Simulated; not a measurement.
# Layer-resolved density of states of Li/Al(111)

The density of states of Li/Al(111), projected onto the atoms of each layer (r²SCAN, 6 × 6 k-points in the plane). Symbols along the top name the layers, the dashed line is the Fermi level. The brightest or darkest 1 % of values share one colour.

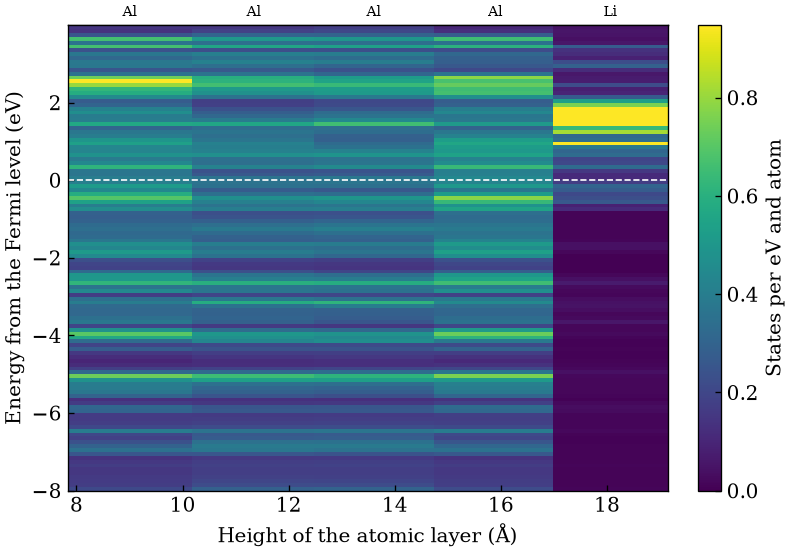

Within 1 eV of the Fermi level the Al layer at 15.9 Å has the most states, 0.49 per eV and atom, and the Li layer at 18.1 Å (one atom a cell, where full layers have four) the fewest, 0.26. There is one Li atom to 28.4 Å² of surface. Li sits on the upper face alone, in fcc hollows; whether it would rather sit elsewhere isn't told here. The lower face is bare.

Values given without a source come from calculations.

Measured cost: 2.7 min on 4 threads of Arm Neoverse N1, shared host (relaxation of atoms and DOS, r2SCAN, LiAl16, 17 atoms, k-mesh 6×6×1, cutoff 500 eV).
